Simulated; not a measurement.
# Geometry relaxation, with input and output: Rb2Tl2Ge (part 1 of 2)

Rb2Tl2Ge (5 atoms in the cell), computed with DFT PBE, scalar-relativistic, plane waves, PAW, no spin polarisation.

The structure was made by swapping elements on the sites of another compound; it need not be a known phase. It belongs to a series of runs on one base structure; here: CaMg2As2 type (P-3m1, No. 164). Figures and captions count atoms from 1; the log counts them from 0 in places.

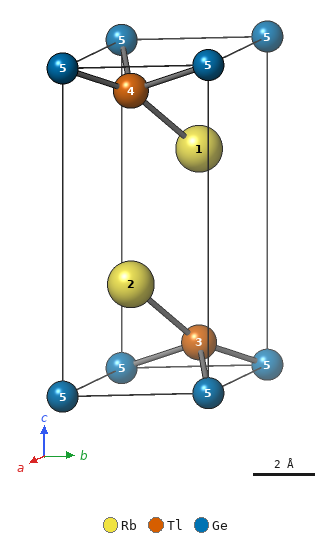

The structure as given in the input (ball-and-stick view of the cell of the calculation, seen slightly off an axis; atoms are numbered from 1 in the order of the input). An atom can appear more than once, as a periodic image.

### Summary

- outcome: converged
- space group (tolerance 0.01 Å): P-3m1 (164)
- electrons treated: 58
- free energy: −33718.0397 eV
- Fermi energy: 4.999 eV
- gap on the k-point mesh: none (metallic)
- pressure: −0.01 GPa
- final volume: 230.42 Å³
- largest force (length of the vector) at the end: 0.009 eV/Å
- final cell: a = 4.817 Å, b = 4.817 Å, c = 11.469 Å, α = 90.00°, β = 90.00°, γ = 120.00°
- hardware: 1 thread of Arm Neoverse V2, 24 GiB of memory available, shared host
- wall time: 3.1 min
- peak memory: 0.73 GiB

### Remarks

Spin–orbit coupling is left out, which matters for Tl.

### The input
```yaml
crystal:
  lattice:
    - [4.8650598085, 0.0, 0.0]
    - [-2.4325299043, 4.2132653851, 0.0]
    - [0.0, 0.0, 11.1434405236]
  atoms:
    - { symbol: Rb, position: [0.3333333333, 0.6666666667, 0.6904309124] }
    - { symbol: Rb, position: [0.6666666667, 0.3333333333, 0.3095690876] }
    - { symbol: Tl, position: [0.3333333333, 0.6666666667, 0.1004015238] }
    - { symbol: Tl, position: [0.6666666667, 0.3333333333, 0.8995984762] }
    - { symbol: Ge, position: [0.0, 0.0, 0.0] }
basis:
  ecutwfc: 420
kpoints:
  mp_grid: { grid: [12, 12, 4] }
hamiltonian:
  xc: pbe
scf:
  occupations: { method: gaussian, width: 0.1 }
output:
  forces: true
  stress: true
  eigenvalues: true
  write_density: true
  write_potential: true
  elf: true
  volumetric_format: npy
relax:
  adjacent_minimum: "off"
  f_tol: 0.01
  max_steps: 80
  cell: { stress_tol: 0.05 }
```

Launched with:
```bash
dft run input.yaml --threads 1 --pin off --max-ram 2560MiB --backend cpu --events-out ev --progress --plain --runs-dir out
```

### Log
```
Engine: dft, aarch64-unknown-linux-gnu
Pseudopotentials: kind: paw
Pseudopotential: Rb, paw, valence charge 9, recommended cutoff 420 eV (normal), Rb.paw
Pseudopotential: Tl, paw, valence charge 13, recommended cutoff 420 eV (normal), Tl.paw
Pseudopotential: Ge, paw, valence charge 14, recommended cutoff 420 eV (normal), Ge.paw
Functional definition: PBE
  parameter kappa = 0.804
  parameter beta = 0.06672455060314922
  exchange = pbe_x(kappa = kappa, mu = beta*pi^2/3)
  correlation = pbe_c(beta = beta)
Crystal: 5 atoms, lattice volume = 228.416 Å³
Basis set: ecut = 420 eV, 4447 PW (Γ), exchange–correlation on 72×72×150 points (8 copies of the dense FFT grid, shifted against one another)
Bands: 35, of which v1, the nominal top of the filled ones, is band 29 counted from 1 (28 counted from 0)
Symmetry: 12 space group operations
Space group: P-3m1 (ITA 164), of the structure as read, at distance tolerance 6.1e-5 Å
k-points: 69 of 576
Non-local potential: Rb, projectors of the file, l = 0: 3, l = 1: 2, l = 2: 2
Non-local potential: Tl, projectors of the file, l = 0: 2, l = 1: 2, l = 2: 2, l = 3: 1
Non-local potential: Ge, projectors of the file, l = 0: 2, l = 1: 2, l = 2: 3, l = 3: 1
PAW form: soft (Blöchl's): semilocal exchange-correlation on the pseudo side does not see the compensation charge
PAW one-centre angular grid: Rb, 110 points (default); XC on 64 Gauss nodes
PAW one-centre angular grid: Tl, 590 points (default); XC on 64 Gauss nodes
PAW one-centre angular grid: Ge, 590 points (default); XC on 64 Gauss nodes
Initial density: superposition of atomic densities (neutral atoms: chi_scale 0, normalization atom), corrected by the library's trained network
Initial wavefunctions: pseudopotential atomic-orbital guess
Functional: x = pbe(κ = 0.804, μ = 0.2195149727645171), c = pbe(β = 0.06672455060314922)
SCF iter   1: F=—  HF=-33718.040812 eV  |F-HF|=—  |Δ(HF+E_count)|=         —  Δρ=1.29e-3  dr2=3.70e-2  ethr=1.77e-3  ⟨swp⟩=6.9  Hψ=10157  notcnv=0
preconditioner: auto → LDOS  [metal: Δε(μ)=0.003 eV  Ē_g=11.434 eV  σ=0.100 eV  W_gap=0.02  n_scr=36 (ndim 8)  ℏωp=16.3 eV  f_vac=0.148  D(μ)=2.91/eV (n_scr^D=10)  β→1.0]
SCF iter   2: F=—  HF=-33718.034370 eV  |F-HF|=—  |Δ(HF+E_count)|=   6.44e-3  Δρ=4.10e-4  dr2=9.07e-4  ethr=6.39e-5  ⟨swp⟩=1.0  Hψ=2967  notcnv=0  defer=1
SCF iter   3: F=—  HF=-33718.034561 eV  |F-HF|=—  |Δ(HF+E_count)|=   1.91e-4  Δρ=3.19e-4  dr2=3.20e-4  ethr=1.56e-6  ⟨swp⟩=2.9  Hψ=4104  notcnv=0  defer=1
SCF iter   4: F=—  HF=-33718.034498 eV  |F-HF|=—  |Δ(HF+E_count)|=   6.32e-5  Δρ=1.13e-4  dr2=7.19e-5  ethr=5.52e-7  ⟨swp⟩=2.0  Hψ=4209  notcnv=0  defer=1
SCF iter   5: F=—  HF=-33718.034381 eV  |F-HF|=—  |Δ(HF+E_count)|=   1.17e-4  Δρ=3.86e-5  dr2=9.69e-6  ethr=1.24e-7  ⟨swp⟩=2.8  Hψ=3454  notcnv=0  defer=1
SCF iter   6: F=—  HF=-33718.034381 eV  |F-HF|=—  |Δ(HF+E_count)|=   3.82e-7  Δρ=1.11e-5  dr2=5.61e-7  ethr=1.67e-8  ⟨swp⟩=2.0  Hψ=4072  notcnv=0  defer=1
SCF iter   7: F=-33718.034381 eV  HF=-33718.034381 eV  |F-HF|=4.09e-8  |Δ(HF+E_count)|=   5.28e-8  Δρ=3.84e-6  dr2=5.18e-8  ethr=1.72e-10  ⟨swp⟩=14.7  Hψ=19672  notcnv=0
SCF 1 converged in 7 iterations: F = -33718.034381 eV  dr2 = 5.18e-8
  greatest PAW one-centre occupation: 0.998 electrons in one spin orbital (limit 2), on the Ge atom at site 4 (counted from 0), in its partial waves of l = 2
relax step   1: F+E_penalty+E_count = -33718.03438092 eV  Δ(F+E_penalty+E_count) = +0.000e0 eV  max|allowed force component| = 5.112e-2 eV/Å  Δτ_max = 0.0000 Å  P = +0.063 GPa  Ω = 228.416 Å³  (7 SCF iters, dr2 threshold 1.00e-7 eV, accepted)
Crystal: 5 atoms, lattice volume = 229.555 Å³
Basis set: ecut = 420 eV, 4471 PW (Γ), exchange–correlation on 72×72×150 points (8 copies of the dense FFT grid, shifted against one another)
Initial density: handed on by an earlier stage of this run
Initial wavefunctions: those handed on with the density
iter 1 solved again at ethr=8.06e-6 eV; its pass at ethr=3.10e-3 eV (dr2=4.68e-3 eV) is discarded
SCF iter   1: F=—  HF=-33718.036806 eV  |F-HF|=—  |Δ(HF+E_count)|=         —  Δρ=4.00e-4  dr2=4.56e-3  ethr=8.06e-6  ⟨swp⟩=2.3  Hψ=11760  notcnv=0
preconditioner: auto → LDOS  [metal: Δε(μ)=0.015 eV  Ē_g=11.456 eV  σ=0.100 eV  W_gap=0.08  n_scr=36 (ndim 8)  ℏωp=16.3 eV  f_vac=0.165  D(μ)=3.17/eV (n_scr^D=10)  β→1.0]
SCF iter   2: F=—  HF=-33718.036343 eV  |F-HF|=—  |Δ(HF+E_count)|=   4.62e-4  Δρ=2.69e-4  dr2=3.09e-4  ethr=7.86e-6  ⟨swp⟩=2.0  Hψ=3826  notcnv=0
SCF iter   3: F=—  HF=-33718.036264 eV  |F-HF|=—  |Δ(HF+E_count)|=   7.94e-5  Δρ=8.59e-5  dr2=5.74e-5  ethr=5.32e-7  ⟨swp⟩=2.0  Hψ=4099  notcnv=0
SCF iter   4: F=—  HF=-33718.036138 eV  |F-HF|=—  |Δ(HF+E_count)|=   1.25e-4  Δρ=2.03e-5  dr2=3.53e-6  ethr=9.90e-8  ⟨swp⟩=2.0  Hψ=2846  notcnv=0
SCF iter   5: F=—  HF=-33718.036138 eV  |F-HF|=—  |Δ(HF+E_count)|=   1.11e-7  Δρ=8.58e-6  dr2=2.22e-7  ethr=6.09e-9  ⟨swp⟩=2.0  Hψ=4174  notcnv=0
SCF iter   6: F=-33718.036138 eV  HF=-33718.036138 eV  |F-HF|=6.63e-9  |Δ(HF+E_count)|=   8.87e-8  Δρ=2.01e-6  dr2=2.98e-8  ethr=2.82e-10  ⟨swp⟩=11.0  Hψ=18089  notcnv=0
SCF 2 converged in 6 iterations: F = -33718.036138 eV  dr2 = 2.98e-8
relax step   2: F+E_penalty+E_count = -33718.03613838 eV  Δ(F+E_penalty+E_count) = -1.757e-3 eV  max|allowed force component| = 2.103e-2 eV/Å  Δτ_max = 0.0139 Å  P = +0.007 GPa  Ω = 229.555 Å³  energy of the carried Pulay correction = -1.021e-4 eV  (6 SCF iters, dr2 threshold 1.63e-7 eV, accepted)
Crystal: 5 atoms, lattice volume = 230.608 Å³
Basis set: ecut = 420 eV, 4495 PW (Γ), exchange–correlation on 72×72×150 points (8 copies of the dense FFT grid, shifted against one another)
iter 1 solved again at ethr=5.32e-6 eV; its pass at ethr=3.10e-3 eV (dr2=3.08e-3 eV) is discarded
SCF iter   1: F=—  HF=-33718.038253 eV  |F-HF|=—  |Δ(HF+E_count)|=         —  Δρ=4.49e-4  dr2=2.75e-3  ethr=5.32e-6  ⟨swp⟩=2.0  Hψ=13381  notcnv=0
preconditioner: auto → LDOS  [metal: Δε(μ)=0.001 eV  Ē_g=11.450 eV  σ=0.100 eV  W_gap=0.01  n_scr=36 (ndim 8)  ℏωp=16.2 eV  f_vac=0.176  D(μ)=2.96/eV (n_scr^D=10)  β→1.0]
SCF iter   2: F=—  HF=-33718.037998 eV  |F-HF|=—  |Δ(HF+E_count)|=   2.55e-4  Δρ=2.77e-4  dr2=3.39e-4  ethr=4.73e-6  ⟨swp⟩=2.0  Hψ=3581  notcnv=0
SCF iter   3: F=—  HF=-33718.037909 eV  |F-HF|=—  |Δ(HF+E_count)|=   8.98e-5  Δρ=7.75e-5  dr2=3.09e-5  ethr=5.85e-7  ⟨swp⟩=2.1  Hψ=4243  notcnv=0
SCF iter   4: F=—  HF=-33718.037781 eV  |F-HF|=—  |Δ(HF+E_count)|=   1.28e-4  Δρ=1.85e-5  dr2=2.24e-6  ethr=5.33e-8  ⟨swp⟩=2.4  Hψ=4185  notcnv=0
SCF iter   5: F=—  HF=-33718.037781 eV  |F-HF|=—  |Δ(HF+E_count)|=   7.48e-7  Δρ=1.33e-5  dr2=7.40e-7  ethr=3.87e-9  ⟨swp⟩=2.0  Hψ=3942  notcnv=0
SCF iter   6: F=-33718.037781 eV  HF=-33718.037781 eV  |F-HF|=5.34e-9  |Δ(HF+E_count)|=   1.00e-7  Δρ=1.87e-6  dr2=2.29e-8  ethr=7.02e-11  ⟨swp⟩=7.6  Hψ=18806  notcnv=0
SCF 3 converged in 6 iterations: F = -33718.037781 eV  dr2 = 2.29e-8
relax step   3: F+E_penalty+E_count = -33718.03778116 eV  Δ(F+E_penalty+E_count) = -1.643e-3 eV  max|allowed force component| = 1.728e-2 eV/Å  Δτ_max = 0.0163 Å  P = -0.036 GPa  Ω = 230.608 Å³  energy of the carried Pulay correction = -1.959e-4 eV  (6 SCF iters, dr2 threshold 4.07e-8 eV, accepted)
Crystal: 5 atoms, lattice volume = 230.670 Å³
Basis set: ecut = 420 eV, 4431 PW (Γ), exchange–correlation on 72×72×150 points (8 copies of the dense FFT grid, shifted against one another)
iter 1 solved again at ethr=2.23e-6 eV; its pass at ethr=3.10e-3 eV (dr2=1.29e-3 eV) is discarded
SCF iter   1: F=—  HF=-33718.038876 eV  |F-HF|=—  |Δ(HF+E_count)|=         —  Δρ=2.24e-4  dr2=1.29e-3  ethr=2.23e-6  ⟨swp⟩=2.5  Hψ=13018  notcnv=0
preconditioner: auto → LDOS  [metal: Δε(μ)=0.021 eV  Ē_g=11.438 eV  σ=0.100 eV  W_gap=0.12  n_scr=36 (ndim 8)  ℏωp=16.2 eV  f_vac=0.177  D(μ)=2.72/eV (n_scr^D=4)  β→1.0]
SCF iter   2: F=—  HF=-33718.038760 eV  |F-HF|=—  |Δ(HF+E_count)|=   1.17e-4  Δρ=1.53e-4  dr2=1.35e-4  ethr=2.22e-6  ⟨swp⟩=2.8  Hψ=3836  notcnv=0
SCF iter   3: F=—  HF=-33718.038739 eV  |F-HF|=—  |Δ(HF+E_count)|=   2.07e-5  Δρ=6.70e-5  dr2=2.69e-5  ethr=2.33e-7  ⟨swp⟩=2.0  Hψ=3941  notcnv=0
SCF iter   4: F=—  HF=-33718.038732 eV  |F-HF|=—  |Δ(HF+E_count)|=   6.95e-6  Δρ=1.40e-5  dr2=1.91e-6  ethr=4.63e-8  ⟨swp⟩=2.0  Hψ=3276  notcnv=0
SCF iter   5: F=—  HF=-33718.038608 eV  |F-HF|=—  |Δ(HF+E_count)|=   1.24e-4  Δρ=5.27e-6  dr2=8.90e-8  ethr=3.29e-9  ⟨swp⟩=2.0  Hψ=3715  notcnv=0
SCF iter   6: F=-33718.038608 eV  HF=-33718.038608 eV  |F-HF|=8.00e-11  |Δ(HF+E_count)|=   1.32e-8  Δρ=8.28e-7  dr2=4.40e-9  ethr=3.22e-11  ⟨swp⟩=8.8  Hψ=15771  notcnv=0
SCF 4 converged in 6 iterations: F = -33718.038608 eV  dr2 = 4.40e-9
relax step   4: F+E_penalty+E_count = -33718.03860806 eV  Δ(F+E_penalty+E_count) = -8.269e-4 eV  max|allowed force component| = 2.626e-2 eV/Å  Δτ_max = 0.0042 Å  P = -0.036 GPa  Ω = 230.670 Å³  energy of the carried Pulay correction = -2.014e-4 eV  (6 SCF iters, dr2 threshold 1.87e-8 eV, accepted)
Crystal: 5 atoms, lattice volume = 230.417 Å³
iter 1 solved again at ethr=3.29e-5 eV; its pass at ethr=3.10e-3 eV (dr2=1.91e-2 eV) is discarded
SCF iter   1: F=—  HF=-33718.041765 eV  |F-HF|=—  |Δ(HF+E_count)|=         —  Δρ=6.52e-4  dr2=1.91e-2  ethr=3.29e-5  ⟨swp⟩=2.0  Hψ=11829  notcnv=0
preconditioner: auto → LDOS  [metal: Δε(μ)=0.015 eV  Ē_g=11.424 eV  σ=0.100 eV  W_gap=0.09  n_scr=36 (ndim 8)  ℏωp=16.2 eV  f_vac=0.171  D(μ)=2.64/eV (n_scr^D=4)  β→1.0]
SCF iter   2: F=—  HF=-33718.039962 eV  |F-HF|=—  |Δ(HF+E_count)|=   1.80e-3  Δρ=5.05e-4  dr2=1.57e-3  ethr=3.29e-5  ⟨swp⟩=2.0  Hψ=3603  notcnv=0
SCF iter   3: F=—  HF=-33718.039656 eV  |F-HF|=—  |Δ(HF+E_count)|=   3.06e-4  Δρ=1.66e-4  dr2=2.22e-4  ethr=2.71e-6  ⟨swp⟩=2.2  Hψ=4141  notcnv=0
SCF iter   4: F=—  HF=-33718.039613 eV  |F-HF|=—  |Δ(HF+E_count)|=   4.26e-5  Δρ=3.20e-5  dr2=1.22e-5  ethr=3.82e-7  ⟨swp⟩=2.0  Hψ=2846  notcnv=0
SCF iter   5: F=—  HF=-33718.039484 eV  |F-HF|=—  |Δ(HF+E_count)|=   1.30e-4  Δρ=1.30e-5  dr2=7.89e-7  ethr=2.10e-8  ⟨swp⟩=2.0  Hψ=3363  notcnv=0
SCF iter   6: F=-33718.039484 eV  HF=-33718.039484 eV  |F-HF|=2.94e-9  |Δ(HF+E_count)|=   8.73e-8  Δρ=2.55e-6  dr2=2.67e-8  ethr=7.43e-11  ⟨swp⟩=8.5  Hψ=19260  notcnv=0
SCF 5 converged in 6 iterations: F = -33718.039484 eV  dr2 = 2.67e-8
relax step   5: F+E_penalty+E_count = -33718.03948378 eV  Δ(F+E_penalty+E_count) = -8.757e-4 eV  max|allowed force component| = 9.334e-3 eV/Å  Δτ_max = 0.0183 Å  P = -0.011 GPa  Ω = 230.417 Å³  energy of the carried Pulay correction = -1.789e-4 eV  (6 SCF iters, dr2 threshold 4.31e-8 eV, accepted)
Basis set: ecut = 420 eV, 4431 PW (Γ), exchange–correlation on 72×72×160 points (8 copies of the dense FFT grid, shifted against one another)
Initial wavefunctions: pseudopotential atomic-orbital guess (no wavefunctions were taken with the density)
iter 1 solved again at ethr=4.21e-7 eV; its pass at ethr=3.10e-3 eV (dr2=2.44e-4 eV) is discarded
SCF iter   1: F=—  HF=-33718.029531 eV  |F-HF|=—  |Δ(HF+E_count)|=         —  Δρ=2.98e-4  dr2=1.54e-4  ethr=4.21e-7  ⟨swp⟩=3.0  Hψ=16853  notcnv=0
preconditioner: auto → LDOS  [metal: Δε(μ)=0.027 eV  Ē_g=11.450 eV  σ=0.100 eV  W_gap=0.15  n_scr=36 (ndim 8)  ℏωp=16.2 eV  f_vac=0.167  D(μ)=2.64/eV (n_scr^D=4)  β→1.0]
SCF iter   2: F=—  HF=-33718.039732 eV  |F-HF|=—  |Δ(HF+E_count)|=   1.02e-2  Δρ=5.68e-5  dr2=1.59e-4  ethr=2.66e-7  ⟨swp⟩=2.0  Hψ=3458  notcnv=0
SCF iter   3: F=—  HF=-33718.039634 eV  |F-HF|=—  |Δ(HF+E_count)|=   9.78e-5  Δρ=4.11e-5  dr2=2.97e-5  ethr=2.66e-7  ⟨swp⟩=1.0  Hψ=2416  notcnv=0
SCF iter   4: F=—  HF=-33718.039726 eV  |F-HF|=—  |Δ(HF+E_count)|=   9.15e-5  Δρ=1.52e-5  dr2=5.24e-6  ethr=5.12e-8  ⟨swp⟩=1.0  Hψ=2418  notcnv=0
SCF iter   5: F=—  HF=-33718.039668 eV  |F-HF|=—  |Δ(HF+E_count)|=   5.78e-5  Δρ=2.62e-6  dr2=1.50e-7  ethr=9.04e-9  ⟨swp⟩=2.0  Hψ=2914  notcnv=0
SCF iter   6: F=—  HF=-33718.039668 eV  |F-HF|=—  |Δ(HF+E_count)|=   5.69e-8  Δρ=1.27e-6  dr2=7.99e-9  ethr=2.58e-10  ⟨swp⟩=2.0  Hψ=4284  notcnv=0
SCF iter   7: F=—  HF=-33718.039668 eV  |F-HF|=—  |Δ(HF+E_count)|=  8.00e-11  Δρ=6.32e-7  dr2=1.29e-8  ethr=1.38e-11  ⟨swp⟩=2.0  Hψ=4281  notcnv=0
SCF iter   8: F=—  HF=-33718.039668 eV  |F-HF|=—  |Δ(HF+E_count)|=  6.84e-10  Δρ=1.94e-7  dr2=1.19e-9  ethr=1.38e-11  ⟨swp⟩=2.0  Hψ=2555  notcnv=0
SCF iter   9: F=-33718.039668 eV  HF=-33718.039668 eV  |F-HF|=7.28e-12  |Δ(HF+E_count)|=  4.37e-11  Δρ=4.22e-8  dr2=1.28e-11  ethr=1.00e-12  ⟨swp⟩=5.8  Hψ=12961  notcnv=0
SCF 6 converged in 9 iterations: F = -33718.039668 eV  dr2 = 1.28e-11
relax step   6: F+E_penalty+E_count = -33718.03966827 eV  Δ(F+E_penalty+E_count) = -1.845e-4 eV  max|allowed force component| = 9.294e-3 eV/Å  Δτ_max = 0.0000 Å  P = -0.012 GPa  Ω = 230.417 Å³  stress off target by 1.69e-2 GPa  SCF on the basis re-selected at this cell (its energy is not comparable with the rows above)  (9 SCF iters)
```

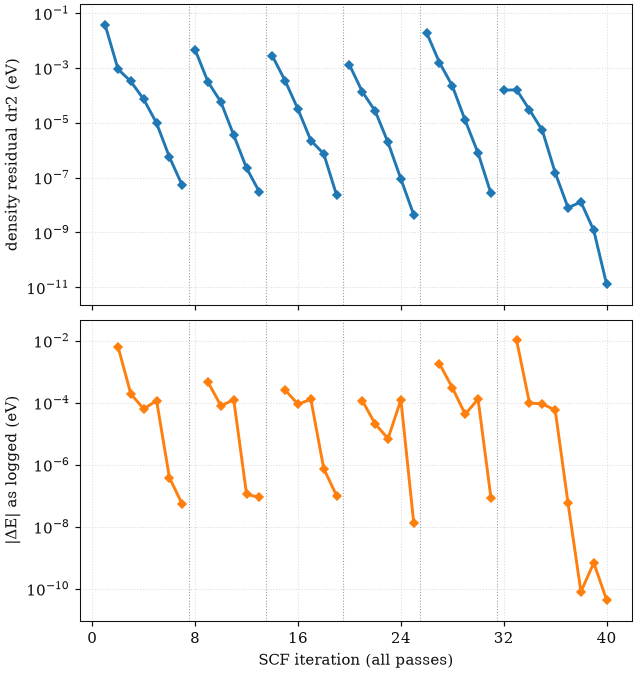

Convergence of the self-consistent field: density residual dr2 and size of the energy change against the SCF iteration. The dotted lines part the SCF passes of the relaxation: geometry steps, rejected trials and re-solves on a re-selected basis. The 6 passes take 6 to 9 iterations each, 40 in all.
